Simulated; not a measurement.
# BiSi30C32: geometry relaxation (part 1 of 3)

System: BiSi30C32 (defect cell, 63 atoms in the cell).
Method: DFT, PBEsol, PAW, plane waves.

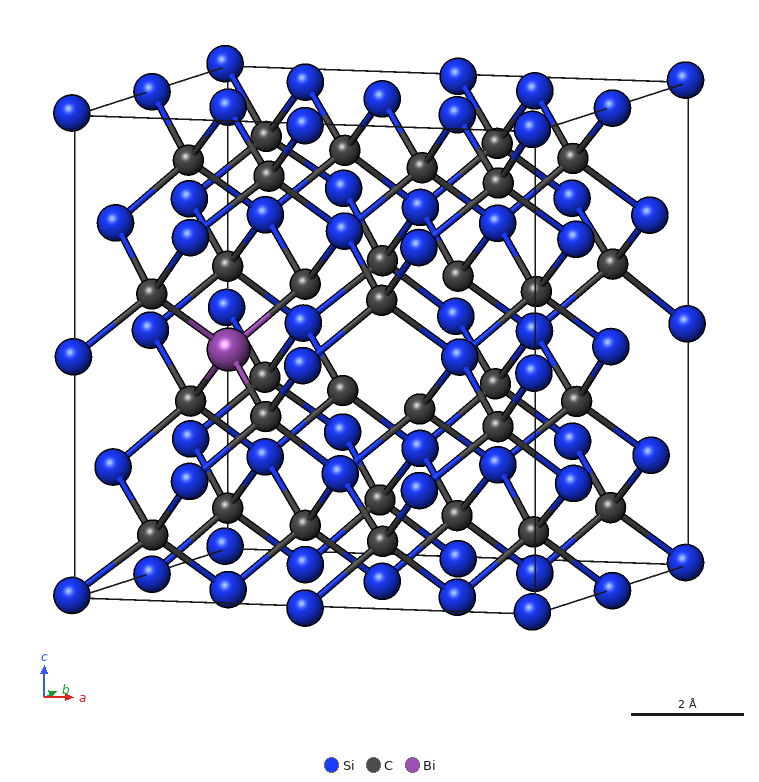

*The structure as given in the input (ball-and-stick view of the cell of the calculation, seen slightly off an axis). An atom can appear more than once, as a periodic image.*

## Input file
```yaml
crystal:
  lattice:
    - [8.713706, 0.000000, 0.000000]
    - [0.000000, 8.713706, 0.000000]
    - [0.000000, 0.000000, 8.713706]
  atoms:
    - { symbol: Si, position: [0.993899, 0.999640, 0.004786] }
    - { symbol: Si, position: [0.996734, 0.001205, 0.499452] }
    - { symbol: Si, position: [0.001026, 0.501145, 0.997809] }
    - { symbol: Si, position: [0.999214, 0.496271, 0.504104] }
    - { symbol: Si, position: [0.500980, 0.997175, 0.996148] }
    - { symbol: Si, position: [0.495219, 0.999113, 0.498326] }
    - { symbol: Si, position: [0.501953, 0.498162, 0.000381] }
    - { symbol: Si, position: [0.249351, 0.251581, 0.999880] }
    - { symbol: Si, position: [0.251642, 0.749031, 0.000935] }
    - { symbol: Si, position: [0.247588, 0.748309, 0.501502] }
    - { symbol: Si, position: [0.748717, 0.246448, 0.001585] }
    - { symbol: Si, position: [0.752410, 0.251722, 0.498872] }
    - { symbol: Si, position: [0.750017, 0.749249, 0.999762] }
    - { symbol: Si, position: [0.749045, 0.749430, 0.501771] }
    - { symbol: Si, position: [0.249218, 0.999800, 0.249853] }
    - { symbol: Si, position: [0.251717, 0.998487, 0.755345] }
    - { symbol: Si, position: [0.246970, 0.500649, 0.249474] }
    - { symbol: Si, position: [0.248055, 0.498962, 0.751445] }
    - { symbol: Si, position: [0.749184, 0.997834, 0.248049] }
    - { symbol: Si, position: [0.747626, 0.999127, 0.751590] }
    - { symbol: Si, position: [0.751799, 0.502602, 0.249925] }
    - { symbol: Si, position: [0.751835, 0.500767, 0.750708] }
    - { symbol: Si, position: [0.000174, 0.249506, 0.245729] }
    - { symbol: Si, position: [0.005499, 0.249328, 0.751949] }
    - { symbol: Si, position: [0.002841, 0.747763, 0.253191] }
    - { symbol: Si, position: [0.999928, 0.748550, 0.750653] }
    - { symbol: Si, position: [0.494133, 0.247601, 0.248659] }
    - { symbol: Si, position: [0.503474, 0.247414, 0.751944] }
    - { symbol: Si, position: [0.501126, 0.747768, 0.250399] }
    - { symbol: Si, position: [0.500241, 0.753026, 0.749218] }
    - { symbol: C, position: [0.127163, 0.126201, 0.121690] }
    - { symbol: C, position: [0.125953, 0.123969, 0.621511], spin: 0.125 }
    - { symbol: C, position: [0.123508, 0.627300, 0.125986] }
    - { symbol: C, position: [0.123433, 0.627201, 0.627414] }
    - { symbol: C, position: [0.627484, 0.123182, 0.125901] }
    - { symbol: C, position: [0.624727, 0.125820, 0.625033] }
    - { symbol: C, position: [0.623070, 0.622796, 0.127995] }
    - { symbol: C, position: [0.625247, 0.623016, 0.624346], spin: 0.125 }
    - { symbol: C, position: [0.375127, 0.377133, 0.124497] }
    - { symbol: C, position: [0.376046, 0.374014, 0.624736], spin: 0.125 }
    - { symbol: C, position: [0.372074, 0.874056, 0.126148] }
    - { symbol: C, position: [0.377738, 0.872864, 0.622385] }
    - { symbol: C, position: [0.872192, 0.372991, 0.128325] }
    - { symbol: C, position: [0.877495, 0.375688, 0.626307] }
    - { symbol: C, position: [0.871822, 0.877249, 0.126888] }
    - { symbol: C, position: [0.876893, 0.875900, 0.632046] }
    - { symbol: C, position: [0.373613, 0.123377, 0.375812], spin: 0.125 }
    - { symbol: C, position: [0.379521, 0.127077, 0.873906] }
    - { symbol: C, position: [0.373066, 0.628101, 0.378081], spin: 0.125 }
    - { symbol: C, position: [0.377926, 0.627286, 0.876229] }
    - { symbol: C, position: [0.878007, 0.123859, 0.371988] }
    - { symbol: C, position: [0.877935, 0.125575, 0.876901] }
    - { symbol: C, position: [0.882168, 0.624303, 0.373291] }
    - { symbol: C, position: [0.873242, 0.627047, 0.876352] }
    - { symbol: C, position: [0.127141, 0.374038, 0.373903], spin: 0.125 }
    - { symbol: C, position: [0.122246, 0.374156, 0.873134] }
    - { symbol: C, position: [0.122839, 0.872101, 0.372263] }
    - { symbol: C, position: [0.124550, 0.876179, 0.871068] }
    - { symbol: C, position: [0.623581, 0.377038, 0.374080], spin: 0.125 }
    - { symbol: C, position: [0.628557, 0.378505, 0.874150] }
    - { symbol: C, position: [0.622476, 0.875305, 0.375292] }
    - { symbol: C, position: [0.627501, 0.871808, 0.874200] }
    - { symbol: Bi, position: [0.252147, 0.246571, 0.498081], spin: 0.125 }
  symmetry: { detect: false }
kpoints:
  mp_grid: { grid: [1, 1, 1], shift: [0.25, 0.25, 0.25] }
hamiltonian:
  xc: pbesol
magnetization:
  spin_polarized: true
scf:
  occupations: { method: fermi_dirac, width: 0.01 }
relax:
  f_tol: 0.03
  max_steps: 80
  escape_saddle: false
  adjacent_minimum: "off"
output:
  forces: true
  eigenvalues: true
  populations: true
```

Run on 1 × NVIDIA H100 80GB HBM3, 4 threads of AMD EPYC, 45 GiB of memory available, shared host.

Launched with:
```bash
dft run in.yaml --threads 4 --pin off --max-ram 42750MiB --runs-dir r --events-out ev --progress --plain --backend cuda --devices 0, --max-vram 37GiB
```

## Log
```
Pseudopotentials: kind: paw
Functional definition: PBEsol
  exchange = pbesol_x
  correlation = pbesol_c
Crystal: 63 atoms, lattice volume = 661.620 Å³
Basis set: ecut = 420 eV, 13037 PW (Γ), exchange–correlation on 120×120×120 points (8 copies of the dense FFT grid, shifted against one another)
Bands: 195, of which v1, the nominal top of the filled ones, is band 132 counted from 1 (131 counted from 0)
Symmetry: 1 space group operations
k-points: 1
Non-local potential: Si, projectors of the file, l = 0: 2, l = 1: 2, l = 2: 2
Non-local potential: C, projectors of the file, l = 0: 2, l = 1: 2, l = 2: 1
Non-local potential: Bi, projectors of the file, l = 0: 2, l = 1: 2, l = 2: 2, l = 3: 2
PAW form: soft (Blöchl's): semilocal exchange-correlation on the pseudo side does not see the compensation charge
PAW frozen core: Si, regenerated for the run's functional, and the local potential with it (the file was generated under x = pbe(κ = 0.804, μ = 0.2195149727645171), c = pbe(β = 0.06672455060314922))
PAW frozen core: C, regenerated for the run's functional, and the local potential with it (the file was generated under x = pbe(κ = 0.804, μ = 0.2195149727645171), c = pbe(β = 0.06672455060314922))
PAW frozen core: Bi, regenerated for the run's functional, and the local potential with it (the file was generated under x = pbe(κ = 0.804, μ = 0.2195149727645171), c = pbe(β = 0.06672455060314922))
PAW one-centre angular grid: Si, 110 points (default); XC on 64 Gauss nodes
PAW one-centre angular grid: C, 110 points (default); XC on 64 Gauss nodes
PAW one-centre angular grid: Bi, 590 points (default); XC on 64 Gauss nodes
Initial density: superposition of atomic densities (chi_scale 0.1, normalization cell)
Starting moments: Σ|m| = 1 μB on 8 of 63 sites
Initial wavefunctions: pseudopotential atomic-orbital guess
Functional: x = pbesol(κ = 0.804, μ = 0.12345679012345678), c = pbesol(β = 0.046)
SCF iter   1: F=—  HF=-38832.276475 eV  |F-HF|=—  |Δ(HF+E_count)|=         —  Δρ=7.33e-2 (↑7.33e-2 ↓7.32e-2)  dr2=1.74e2  dr2_m=1.59e-1  M=0.996 μB ∫|m|=1.096 μB  β_m=0.30  ethr=3.10e-3  ⟨swp⟩=6.0  Hψ=1766  notcnv=0  defer=84
preconditioner: auto → Resta (q_TF=auto, 2.339 Å⁻¹)  ε∞=4.2  [insulator: Δε(μ)=0.124 eV  Ē_g=13.174 eV  σ=0.010 eV  W_gap=1.00  n_scr=146 (ndim 8)  ℏωp=23.4 eV  f_vac=0.000  D(μ)=0.43/eV (n_scr^D=0)  ε∞_Penn≈4.2]
spin=Collinear: Resta preconditioning applied to the charge; magnetization (m = ρ↑ − ρ↓) channel mixes plain (no charge-response kernel on spin).
SCF iter   2: F=—  HF=-38795.812995 eV  |F-HF|=—  |Δ(HF+E_count)|=    3.65e1  Δρ=4.29e-2 (↑4.29e-2 ↓4.26e-2)  dr2=6.10e1  dr2_m=9.72e-2  M=1.000 μB ∫|m|=1.133 μB  β_m=0.30  ethr=3.10e-3  ⟨swp⟩=3.0  Hψ=728  notcnv=0  defer=112
SCF iter   3: F=—  HF=-38782.713626 eV  |F-HF|=—  |Δ(HF+E_count)|=    1.31e1  Δρ=2.16e-2 (↑2.15e-2 ↓2.16e-2)  dr2=1.72e1  dr2_m=3.88e-2  M=1.000 μB ∫|m|=1.116 μB  β_m=0.30  ethr=3.10e-3  ⟨swp⟩=4.0  Hψ=566  notcnv=0  defer=112
SCF iter   4: F=—  HF=-38780.362496 eV  |F-HF|=—  |Δ(HF+E_count)|=    2.35e0  Δρ=1.49e-2 (↑1.48e-2 ↓1.49e-2)  dr2=7.20e0  dr2_m=2.48e-2  M=1.000 μB ∫|m|=1.167 μB  β_m=0.30  ethr=3.10e-3  ⟨swp⟩=3.0  Hψ=655  notcnv=0  defer=113
SCF iter   5: F=—  HF=-38780.625477 eV  |F-HF|=—  |Δ(HF+E_count)|=   2.63e-1  Δρ=1.53e-2 (↑1.53e-2 ↓1.47e-2)  dr2=1.28e1  dr2_m=1.59e-2  M=1.000 μB ∫|m|=1.139 μB  β_m=0.30  ethr=2.74e-3  ⟨swp⟩=3.0  Hψ=474  notcnv=0  defer=118
SCF iter   6: F=—  HF=-38779.592597 eV  |F-HF|=—  |Δ(HF+E_count)|=    1.03e0  Δρ=1.21e-2 (↑1.21e-2 ↓1.12e-2)  dr2=7.78e0  dr2_m=2.02e-2  M=1.000 μB ∫|m|=1.300 μB  β_m=0.30  ethr=2.74e-3  ⟨swp⟩=2.0  Hψ=452  notcnv=0  defer=118
SCF iter   7: F=—  HF=-38779.320135 eV  |F-HF|=—  |Δ(HF+E_count)|=   2.72e-1  Δρ=6.58e-3 (↑6.58e-3 ↓6.10e-3)  dr2=2.16e0  dr2_m=2.13e-2  M=1.000 μB ∫|m|=1.427 μB  β_m=0.30  ethr=2.74e-3  ⟨swp⟩=2.0  Hψ=282  notcnv=0  defer=118
SCF iter   8: F=—  HF=-38779.298459 eV  |F-HF|=—  |Δ(HF+E_count)|=   2.17e-2  Δρ=6.05e-3 (↑6.05e-3 ↓5.64e-3)  dr2=1.87e0  dr2_m=1.75e-2  M=1.000 μB ∫|m|=1.513 μB  β_m=0.30  ethr=8.22e-4  ⟨swp⟩=1.0  Hψ=361  notcnv=0  defer=118
SCF iter   9: F=—  HF=-38779.193504 eV  |F-HF|=—  |Δ(HF+E_count)|=   1.05e-1  Δρ=4.13e-3 (↑3.76e-3 ↓4.13e-3)  dr2=6.71e-1  dr2_m=2.77e-2  M=1.004 μB ∫|m|=1.773 μB  β_m=0.30  ethr=7.12e-4  ⟨swp⟩=2.0  Hψ=274  notcnv=0  defer=118
SCF iter  10: F=—  HF=-38779.225274 eV  |F-HF|=—  |Δ(HF+E_count)|=   3.18e-2  Δρ=6.79e-3 (↑6.79e-3 ↓4.05e-3)  dr2=1.39e0  dr2_m=4.50e-2  M=1.009 μB ∫|m|=2.024 μB  β_m=0.30  ethr=2.55e-4  ⟨swp⟩=2.5  Hψ=375  notcnv=0  defer=115
SCF iter  11: F=—  HF=-38779.257956 eV  |F-HF|=—  |Δ(HF+E_count)|=   3.27e-2  Δρ=7.05e-3 (↑7.05e-3 ↓2.86e-3)  dr2=1.21e0  dr2_m=5.14e-2  M=1.000 μB ∫|m|=2.156 μB  β_m=0.30  ethr=2.55e-4  ⟨swp⟩=1.0  Hψ=364  notcnv=0  defer=115
SCF iter  12: F=—  HF=-38779.257675 eV  |F-HF|=—  |Δ(HF+E_count)|=   2.82e-4  Δρ=4.99e-3 (↑4.99e-3 ↓1.91e-3)  dr2=1.52e-1  dr2_m=7.11e-2  M=1.000 μB ∫|m|=2.343 μB  β_m=0.30  ethr=2.55e-4  ⟨swp⟩=1.5  Hψ=276  notcnv=0  defer=115
SCF iter  13: F=—  HF=-38779.278160 eV  |F-HF|=—  |Δ(HF+E_count)|=   2.05e-2  Δρ=3.18e-3 (↑3.18e-3 ↓2.56e-3)  dr2=2.45e-2  dr2_m=4.74e-2  M=1.000 μB ∫|m|=2.373 μB  β_m=0.30  ethr=5.76e-5  ⟨swp⟩=2.0  Hψ=380  notcnv=0  defer=115
SCF iter  14: F=—  HF=-38779.303415 eV  |F-HF|=—  |Δ(HF+E_count)|=   2.53e-2  Δρ=2.77e-3 (↑9.78e-4 ↓2.77e-3)  dr2=8.67e-2  dr2_m=1.63e-2  M=1.000 μB ∫|m|=2.288 μB  β_m=0.30  ethr=9.32e-6  ⟨swp⟩=3.0  Hψ=585  notcnv=0  defer=115
SCF iter  15: F=—  HF=-38779.329459 eV  |F-HF|=—  |Δ(HF+E_count)|=   2.60e-2  Δρ=2.95e-3 (↑2.10e-3 ↓2.95e-3)  dr2=3.59e-1  dr2_m=2.50e-3  M=1.000 μB ∫|m|=2.160 μB  β_m=0.30  ethr=9.32e-6  ⟨swp⟩=2.5  Hψ=482  notcnv=0  defer=115
Mixer restart at iter 15: flushing history
spin-set hold released at iteration 15 (site moments' squared step at or under half its running peak, from the soft ceiling on): the magnetisation degrees of freedom join the quasi-Newton model from the next iteration; the mixer history was flushed
SCF iter  16: F=—  HF=-38779.343794 eV  |F-HF|=—  |Δ(HF+E_count)|=   1.43e-2  Δρ=5.51e-3 (↑5.51e-3 ↓1.43e-3)  dr2=3.68e-1  dr2_m=6.09e-2  M=1.000 μB ∫|m|=2.675 μB  β_m=0.21  ethr=9.32e-6  ⟨swp⟩=3.0  Hψ=534  notcnv=0  defer=115
SCF iter  17: F=—  HF=-38779.328784 eV  |F-HF|=—  |Δ(HF+E_count)|=   1.50e-2  Δρ=3.64e-3 (↑3.64e-3 ↓1.74e-3)  dr2=6.48e-2  dr2_m=4.32e-2  M=1.000 μB ∫|m|=2.615 μB  β_m=0.19  ethr=9.32e-6  ⟨swp⟩=3.0  Hψ=573  notcnv=0  defer=115
SCF iter  18: F=—  HF=-38779.342845 eV  |F-HF|=—  |Δ(HF+E_count)|=   1.41e-2  Δρ=3.02e-3 (↑3.02e-3 ↓1.76e-3)  dr2=3.34e-2  dr2_m=3.37e-2  M=1.000 μB ∫|m|=2.645 μB  β_m=0.21  ethr=9.32e-6  ⟨swp⟩=2.5  Hψ=483  notcnv=0  defer=115
SCF iter  19: F=—  HF=-38779.377343 eV  |F-HF|=—  |Δ(HF+E_count)|=   3.45e-2  Δρ=1.85e-3 (↑1.85e-3 ↓1.58e-3)  dr2=2.65e-3  dr2_m=1.76e-2  M=1.000 μB ∫|m|=2.730 μB  β_m=0.66  ethr=9.32e-6  ⟨swp⟩=3.0  Hψ=514  notcnv=0  defer=115
SCF iter  20: F=—  HF=-38779.427688 eV  |F-HF|=—  |Δ(HF+E_count)|=   5.03e-2  Δρ=6.70e-4 (↑6.70e-4 ↓3.33e-4)  dr2=1.22e-2  dr2_m=3.89e-4  M=1.000 μB ∫|m|=2.915 μB  β_m=0.79  ethr=1.01e-6  ⟨swp⟩=4.5  Hψ=920  notcnv=0  defer=115
relax step   1: F+E_penalty+E_count = -38779.42595556 eV  Δ(F+E_penalty+E_count) = +0.000e0 eV  max|allowed force component| = 6.034e0 eV/Å  Δτ_max = 0.0000 Å  (25 SCF iters, dr2 threshold 2.25e-5 eV, accepted)
Initial density: handed on by an earlier stage of this run
Starting moments: Σ|m| = 1 μB on 8 of 63 sites; this step starts from the density that it was given
Initial wavefunctions: those handed on with the density
preconditioner: auto → Resta (q_TF=auto, 2.339 Å⁻¹)  ε∞=4.6  [insulator: Δε(μ)=0.656 eV  Ē_g=12.402 eV  σ=0.010 eV  W_gap=1.00  n_scr=146 (ndim 8)  ℏωp=23.4 eV  f_vac=0.000  D(μ)=0.00/eV (n_scr^D=0)  ε∞_Penn≈4.6]
spin=Collinear: Resta preconditioning applied to the charge; magnetization (m = ρ↑ − ρ↓) channel mixes plain (no charge-response kernel on spin).
the starting moments were not kept: 1 of 8 ended reversed and 3 kept their direction, counting a site from 0.1 of the cell's largest site moment. The largest reversed, site 37 (counted from 0, in the order of the report's site_moments_mub), started with +0.125 μB and closes at -3.9e-1 μB in its sphere.
```

Cost: the PBEsol relaxation behind this (63 atoms in its input) took 11 s (wall time) on one NVIDIA H100 GPU, with 4 threads of AMD EPYC 7R13. The machine was shared, and the program was a development build.
